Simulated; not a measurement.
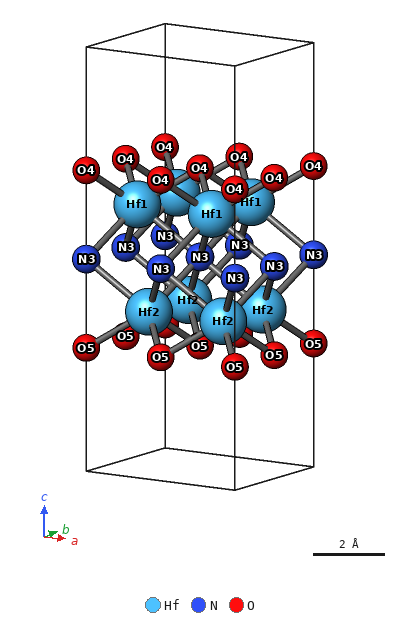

Figure 1. The input geometry (ball-and-stick view of the 2 × 2 repeat of the cell, with the vacuum cut short, seen slightly off an axis; atoms are numbered from 1 in the order of the input). An atom can appear more than once, as a periodic image.

**Run report: Hf2NO2, single-point calculation**

- system: Hf2NO2 (slab, 5 atoms in the cell)
- method: DFT PBE+D3(BJ), scalar-relativistic, plane waves, PAW, PAW set soft_1, no spin polarisation

Figures and captions count atoms from 1; the log counts them from 0 in places.

## Input
```yaml
crystal:
  lattice:
    - [3.255, 0.0, 0.0]
    - [-1.6275, 2.8189126893, 0.0]
    - [0.0, 0.0, 34.0]
  atoms:
    - { symbol: Hf, position: [0.3333333333, 0.6666666667, 0.5418264164] }
    - { symbol: Hf, position: [0.6666666667, 0.3333333333, 0.4581735836] }
    - { symbol: "N", position: [0.0, 0.0, 0.5] }
    - { symbol: O, position: [0.0, 0.0, 0.5740147059] }
    - { symbol: O, position: [0.0, 0.0, 0.4259852941] }
  periodic: [true, true, false]
basis:
  ecutwfc: 420
kpoints:
  mp_grid: { grid: [15, 15, 1] }
hamiltonian:
  xc: pbe
  pseudopotentials: { kind: paw, paw: { folder: soft_1 } }
  dispersion: d3bj
scf:
  occupations: { method: gaussian, width: 0.1 }
output:
  forces: true
  stress: true
  eigenvalues: true
  write_density: true
  write_potential: true
  elf: true
  volumetric_format: npy
```

Hardware: 1 thread of Intel Xeon (Sapphire Rapids), 32 GiB of memory available, shared host.

Launched with:
```bash
dft run input.yaml --threads 1 --pin off --max-ram 3072MiB --backend cpu --events-out ev --progress --plain --runs-dir out
```

## Output
```
Engine: dft, x86_64-unknown-linux-gnu
Pseudopotentials: kind: paw
Pseudopotential: Hf, paw, valence charge 26, recommended cutoff 420 eV (normal), [file]
Pseudopotential: N, paw, valence charge 5, recommended cutoff 420 eV (normal), [file]
Pseudopotential: O, paw, valence charge 6, recommended cutoff 420 eV (normal), [file]
Functional definition: PBE
  parameter kappa = 0.804
  parameter beta = 0.06672455060314922
  exchange = pbe_x(kappa = kappa, mu = beta*pi^2/3)
  correlation = pbe_c(beta = beta)
Crystal: 5 atoms, lattice volume = 311.969 Å³
Basis set: ecut = 420 eV, 6233 PW (Γ), exchange–correlation on 48×48×480 points (8 copies of the dense FFT grid, shifted against one another)
Bands: 42, of which v1, the nominal top of the filled ones, is band 35 counted from 1 (34 counted from 0)
Symmetry: 12 space group operations
Space group: P-3m1 (ITA 164), of the structure as read, at distance tolerance 6.8e-5 Å
k-points: 27 of 225
Non-local potential: Hf, projectors of the file, l = 0: 3, l = 1: 2, l = 2: 2, l = 3: 3
Non-local potential: N, projectors of the file, l = 0: 2, l = 1: 2, l = 2: 1
Non-local potential: O, projectors of the file, l = 0: 2, l = 1: 2, l = 2: 1
PAW form: soft (Blöchl's): semilocal exchange-correlation on the pseudo side does not see the compensation charge
PAW one-centre angular grid: Hf, 590 points (default); XC on 64 Gauss nodes
PAW one-centre angular grid: N, 110 points (default); XC on 64 Gauss nodes
PAW one-centre angular grid: O, 110 points (default); XC on 64 Gauss nodes
Initial density: superposition of atomic densities (neutral atoms: chi_scale 0, normalization atom)
Initial wavefunctions: pseudopotential atomic-orbital guess
Functional: x = pbe(κ = 0.804, μ = 0.2195149727645171), c = pbe(β = 0.06672455060314922)
SCF iter   1: F=—  HF=-32976.661698 eV  |F-HF|=—  |Δ(HF+E_count)|=         —  Δρ=7.87e-2  dr2=2.42e1  ethr=3.10e-3  ⟨swp⟩=10.4  Hψ=6216  notcnv=0
preconditioner: auto → LDOS  [metal: Δε(μ)=0.069 eV  Ē_g=17.459 eV  σ=0.100 eV  W_gap=0.37  n_scr=22 (ndim 8)  ℏωp=16.9 eV  f_vac=0.765  D(μ)=2.72/eV (n_scr^D=12)  β→1.0]
SCF iter   2: F=—  HF=-32974.249208 eV  |F-HF|=—  |Δ(HF+E_count)|=    2.41e0  Δρ=8.62e-2  dr2=1.98e1  ethr=3.10e-3  ⟨swp⟩=5.6  Hψ=3734  notcnv=0  defer=75
SCF iter   3: F=—  HF=-32970.511852 eV  |F-HF|=—  |Δ(HF+E_count)|=    3.74e0  Δρ=1.11e-2  dr2=5.95e-1  ethr=3.10e-3  ⟨swp⟩=4.4  Hψ=3407  notcnv=0  defer=74
SCF iter   4: F=—  HF=-32970.516141 eV  |F-HF|=—  |Δ(HF+E_count)|=   4.29e-3  Δρ=5.37e-3  dr2=9.74e-2  ethr=8.62e-4  ⟨swp⟩=3.9  Hψ=2592  notcnv=0  defer=71
SCF iter   5: F=—  HF=-32970.442877 eV  |F-HF|=—  |Δ(HF+E_count)|=   7.33e-2  Δρ=2.64e-3  dr2=1.59e-2  ethr=1.41e-4  ⟨swp⟩=3.2  Hψ=2901  notcnv=0  defer=71
SCF iter   6: F=—  HF=-32970.441351 eV  |F-HF|=—  |Δ(HF+E_count)|=   1.53e-3  Δρ=9.38e-4  dr2=4.32e-3  ethr=2.31e-5  ⟨swp⟩=3.5  Hψ=2627  notcnv=0  defer=71
SCF iter   7: F=—  HF=-32970.441236 eV  |F-HF|=—  |Δ(HF+E_count)|=   1.15e-4  Δρ=2.71e-4  dr2=2.50e-4  ethr=6.26e-6  ⟨swp⟩=2.4  Hψ=1618  notcnv=0  defer=71
SCF iter   8: F=—  HF=-32970.441282 eV  |F-HF|=—  |Δ(HF+E_count)|=   4.57e-5  Δρ=1.27e-4  dr2=3.49e-5  ethr=3.63e-7  ⟨swp⟩=3.3  Hψ=2363  notcnv=0  defer=71
SCF iter   9: F=—  HF=-32970.441228 eV  |F-HF|=—  |Δ(HF+E_count)|=   5.37e-5  Δρ=5.25e-5  dr2=1.14e-5  ethr=5.06e-8  ⟨swp⟩=3.9  Hψ=2745  notcnv=0  defer=71
SCF iter  10: F=—  HF=-32970.441230 eV  |F-HF|=—  |Δ(HF+E_count)|=   1.61e-6  Δρ=1.31e-5  dr2=2.72e-7  ethr=1.66e-8  ⟨swp⟩=3.4  Hψ=2485  notcnv=0  defer=71
SCF iter  11: F=-32970.441230 eV  HF=-32970.441230 eV  |F-HF|=2.99e-7  |Δ(HF+E_count)|=   5.62e-7  Δρ=2.76e-6  dr2=1.07e-8  ethr=1.00e-12  ⟨swp⟩=13.0  Hψ=24528  notcnv=0
WARN: eigensolver did not converge (k=0): 4 band(s) unlocked after 107 sweeps at occupation × residual norm < 1.00e-8 eV (lowest unlocked band 29, counted from 0, weighed at 2.000 electrons; max residual 1.82e-8 eV among the unlocked bands, 9.73e-7 eV over every band, not weighted by occupation; other slots of this pass that fall short are told together in one closing line; warning suppressed for the rest of this close's residual-converged pass)
SCF 1 converged in 11 iterations: F = -32970.441230 eV  dr2 = 1.07e-8
  Residual-converged pass: ⟨swp⟩=5.6  Hψ=2402  notcnv=4  max |occ|·‖R‖ = 3.6e-8 eV (tolerance 1.0e-8 eV)  dr2=1.07e-8  dr2_onsite=1.51e-9  max |Δocc| = 7.7e-14
  greatest PAW one-centre occupation: 0.999 electrons in one spin orbital (limit 2), on the Hf atom at site 1 (counted from 0), in its partial waves of l = 0
```

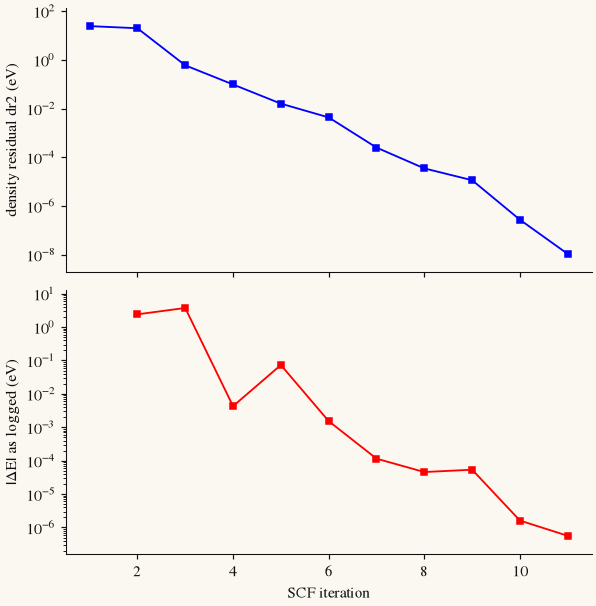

Figure 2. Convergence of the self-consistent field: density residual dr2 and size of the energy change against the SCF iteration. The residual falls at every step.

```
WARN: The input density's exchange-correlation potential varies sharply where the density is thin. Do not read a vacuum level from v_tot or v_xc, or from such a field of the output density. On a cell that repeats whose density bears no net charge and no dipole along the vacuum's axis use v_es (v_loc + v_h of the components); under efield.dipole_correction with no amplitude use v_es + v_field, which holds any external_charges[].barrier, or the levels of the report's work_function block, which leave it out; under a non-zero efield.amplitude the vacuum is tilted and has no level; on a cell that repeats and bears such a dipole with no correction it is tilted too, and efield.dipole_correction with no amplitude gives each side of its ramp a level where efield: is served; in a cell that repeats whose density bears a net charge (total_charge, or a fill off its count) it is curved and has none; of a slab under crystal.periodic whose density bears no net charge use v_es, which has a level on each side, short of where the two are joined; of another it falls or rises all the way out and has none; of a slab beside external_charges read slab_vacuum_level instead, which it has where they leave it neutral. The grid or the basis barely resolves most such structure, and the values can differ between equally converged runs; as a rule a tighter scf.convergence.dr2_threshold does not remove it. Where the density itself ripples (under the LDA too) a higher basis.ecutwfc lessens it. The files hold the spikes' plane waves up to the density's cutoff. Files: v_tot and the like, and their columns of v_z.tsv (output.write_potential); v_xc and the like, and their columns of v_comp_z.tsv (output.write_potential_components); where files of the output density stand in their place, no point of their own thin density is over the threshold below, and this is of outcome.potential() and, of a run that writes arrays (npy), the arrays of these names. Measured: with its Gaussian average of σ = 0.25 Å subtracted twice, the exchange-correlation potential is over 0.1 eV at 2258 of the grid points where the equally averaged density (valence and model cores) is under 1e-3 e/Å³, and 0.201 eV at the most among them, at an averaged density of 2.0e-8 e/Å³. See output.write_potential in the manual, Limitations
SCF converged after 11 iterations
Free energy (F): -32970.441230 eV
Harris-Foulkes:  -32970.441230 eV  (|F-HF|=2.99e-7)
Internal energy: -32970.427732 eV  (E = F + TS)
E sigma→0 (E₀):  -32970.434481 eV
Entropy (-TS):   -0.013499 eV (-2.700 meV/atom)
Fermi energy:    -6.277968 eV
--- Per-component energies (eV) ---
  E_band       = -1577.135061
  E_kinetic    = 1267.321105
  E_local      = -322117.082990  (includes V_loc(G=0)·N_el)
  E_nonlocal   = 261.649432
  E_hartree    = 159998.661342
  E_xc         = -732.352041
  E_vxc        = -763.382051  (∫ρ·V_xc dr)
  E_paw        = -15847.103819  (= ΣΔE_a)
  E_vpaw       = -222.974223  (= ΣTr[D̂ρ^β])
  E_aug_tail   = 0.002583  (compensation charges beyond the density's cutoff)
  E_ewald      = 144199.379561
  E_disp       = -0.902904  (pairwise vdW)
  E_smearing   = -0.013499  (= −TS)
  E_closure    = -0.000000  (closes the sum)
  Σ components = -32970.441230   (vs F -32970.441230, Δ=0.00e0)
--- Forces (eV/Å), atoms counted from 1 ---
  atom   1  Hf     0.00000000     0.00000000     0.41843433
  atom   2  Hf     0.00000000    -0.00000000    -0.41843433
  atom   3  N      0.00000000     0.00000000     0.00000000
  atom   4  O      0.00000000     0.00000000    -0.61858427
  atom   5  O      0.00000000    -0.00000000     0.61858427
  max |Σ_I F_I| component: 0.00e0 eV/Å
--- 2D stress c σ (N/m, compression-positive) ---
      -15.205025       0.000000       0.000000
        0.000000     -15.205025       0.000000
        0.000000       0.000000       0.000000
  P = ½ c Tr σ = -15.2050 N/m
--- Band table (eV; the first three rows and the last of 27) ---
  k-point 0: bands = ["-68.7901", "-68.7780", "-37.6420", "-37.3873", "-37.1955", "-37.1955", "-37.1763", "-37.1763", "-24.7177", "-24.5261", "-20.8359", "-18.7067", "-18.6922", "-18.6922", "-18.6782", "-18.6782", "-18.6713", "-18.6555", "-18.6496", "-18.6496", "-18.6440", "-18.6440", "-18.6250", "-18.6244", "-18.6081", "-12.6420", "-10.6166", "-10.6166", "-10.4836", "-10.4202", "-10.4202", "-9.1616", "-9.1616", "-7.7163", "-4.8948", "-3.8996", "-3.7565", "-3.7565", "-3.7313", "-2.4091", "-2.4091", "-1.9927"]
  k-point 1: bands = ["-68.7886", "-68.7768", "-37.6339", "-37.3879", "-37.2197", "-37.2037", "-37.2022", "-37.1807", "-24.6844", "-24.5069", "-20.8327", "-18.7050", "-18.6907", "-18.6905", "-18.6795", "-18.6771", "-18.6695", "-18.6541", "-18.6502", "-18.6499", "-18.6448", "-18.6440", "-18.6274", "-18.6268", "-18.6071", "-12.5818", "-10.7603", "-10.5652", "-10.4930", "-10.4260", "-10.3966", "-9.2582", "-9.2331", "-7.6941", "-4.6108", "-4.4524", "-3.9274", "-3.7101", "-3.1984", "-2.4703", "-2.3191", "-1.5882"]
  k-point 2: bands = ["-68.7845", "-68.7734", "-37.6109", "-37.3970", "-37.2896", "-37.2701", "-37.2205", "-37.1935", "-24.5947", "-24.4548", "-20.8198", "-18.7005", "-18.6866", "-18.6859", "-18.6817", "-18.6741", "-18.6661", "-18.6556", "-18.6517", "-18.6467", "-18.6453", "-18.6449", "-18.6342", "-18.6326", "-18.6044", "-12.4166", "-11.1087", "-10.6666", "-10.4238", "-10.3345", "-10.2776", "-9.4954", "-9.4174", "-7.6643", "-5.1057", "-4.0820", "-3.8613", "-3.5749", "-3.1842", "-2.0642", "-1.9141", "-1.4961"]
  k-point 26: bands = ["-68.7494", "-68.7494", "-37.7040", "-37.6194", "-37.5566", "-37.5566", "-37.3446", "-37.3446", "-24.1123", "-24.1082", "-20.4930", "-18.6922", "-18.6922", "-18.6681", "-18.6681", "-18.6671", "-18.6629", "-18.6629", "-18.6610", "-18.6503", "-18.6503", "-18.6495", "-18.6495", "-18.6246", "-18.5385", "-11.9271", "-11.9271", "-11.1507", "-10.7797", "-10.7797", "-9.7762", "-9.7762", "-9.3519", "-7.9854", "-5.5815", "-5.5815", "-2.9215", "-2.9215", "-1.6085", "-0.3928", "-0.1515", "-0.1515"]
```

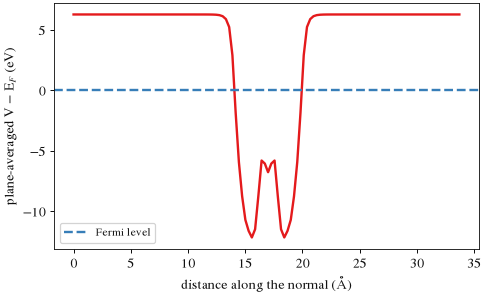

Figure 3. Plane average of the electrostatic potential energy of an electron across the cell, from the Fermi level. The vacuum level lies 6.28 eV above the Fermi level.

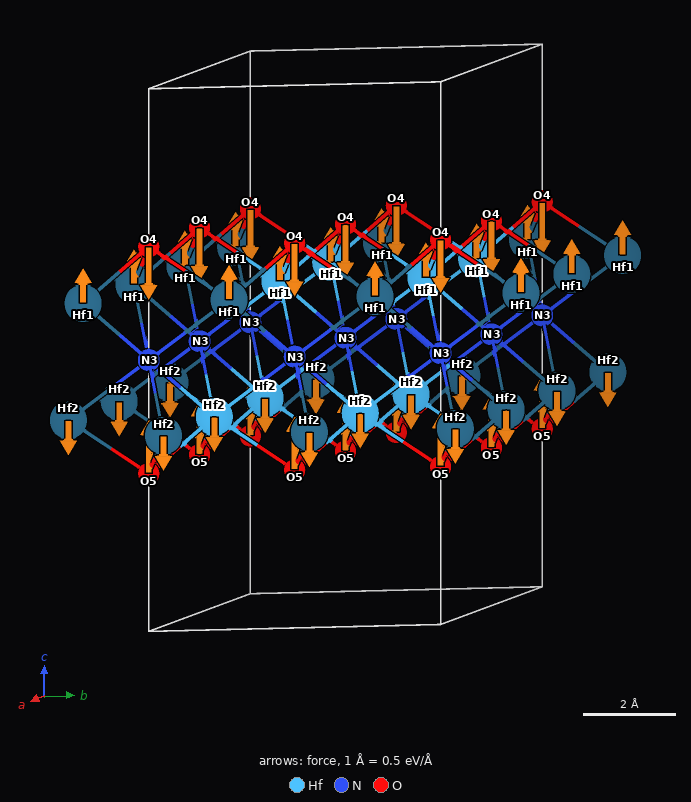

Figure 4. Forces on the atoms as orange arrows (ball-and-stick view of the 2 × 2 repeat of the cell, with the vacuum cut short, seen slightly off an axis; neighbours outside the cell are drawn fainter; atoms are numbered from 1 in the order of the input). The largest act on O4, O5 (0.62 eV/Å); Hf1, Hf2 (0.42 eV/Å). The geometry is not a stationary point of this energy.

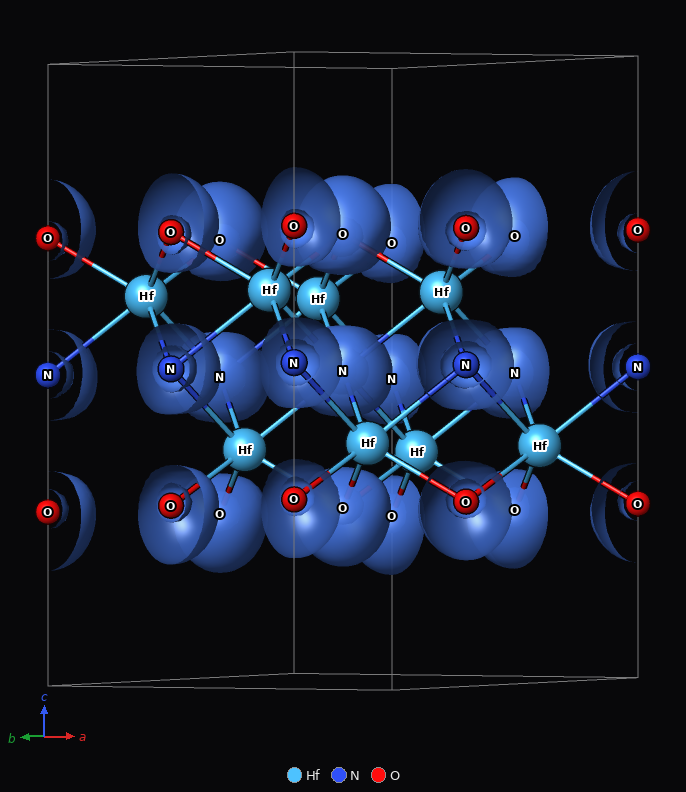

Figure 5. Isosurface of the electron localisation function at 0.7 (blue), seen at an oblique angle. Core shells and regions of very low density are left out. Sticks mark near contacts. Along the contacts the grid gives the following. Hf–O (2.17 Å): the ELF peaks at about 0.80 in the valence shell of O, 0.6 Å from its nucleus, and drops to about 0.20 between the two atoms (a polar contact without a shared pair, in a metal). Hf–N (2.36 Å): the ELF is about 0.15 at the midpoint (no shared pair; the contact is polar). Core electrons are frozen (PAW), so the fields are smoothed inside the atomic spheres.

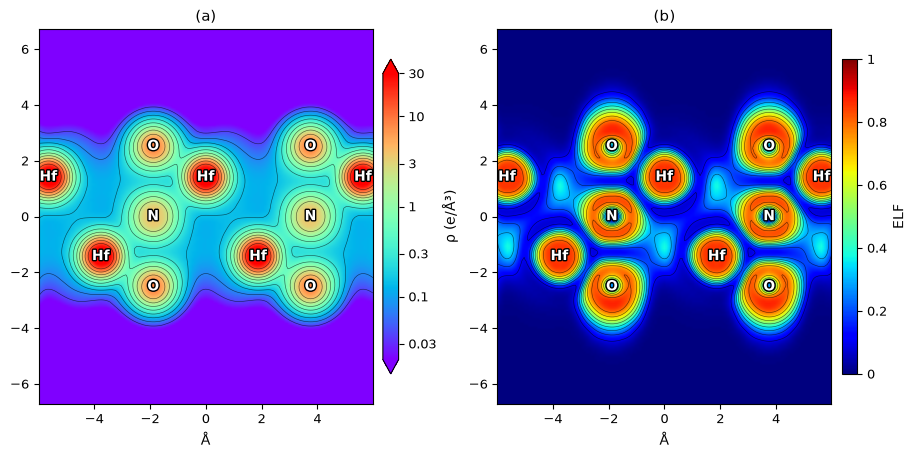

Figure 6. (a) valence charge density (pseudo); (b) electron localisation function on the (110) plane of the calculation cell, a cut from vacuum to vacuum. Atoms in the plane: Hf, N and O. Hf–O (2.17 Å): ρ is about 0.59 e/Å³ halfway; the ELF peaks at about 0.80 in the valence shell of O, 0.6 Å from its nucleus, and drops to about 0.20 between the two atoms (a polar contact without a shared pair, in a metal). Hf–N (2.36 Å): ρ is about 0.41 e/Å³ halfway; the ELF is about 0.15 at the midpoint; a polar contact without a shared pair, in a metal. The density dies away to nearly zero in the vacuum. The strong features right at Hf lie inside the PAW spheres (semicore, d or f shells) and say nothing about bonding.

## Summary

| quantity | value |
| --- | --- |
| outcome | converged |
| electrons treated | 69 |
| free energy | −32970.4412 eV |
| work function, top face | 6.28 eV |
| work function, bottom face | 6.28 eV |
| Fermi energy | −6.278 eV |
| gap on the k-point mesh | none (metallic) |
| work function (upper face) | 6.28 eV |
| largest force (length of the vector) | 0.619 eV/Å |
| wall time | 31 s |
| peak memory | 0.72 GiB |

The program warns: the eigensolver left some states unconverged; the exchange-correlation potential is rough where the density is thin. Spin–orbit coupling is left out, which matters for Hf. The cell holds an odd number of electrons but the run has no spin polarisation, so a band is left half filled.
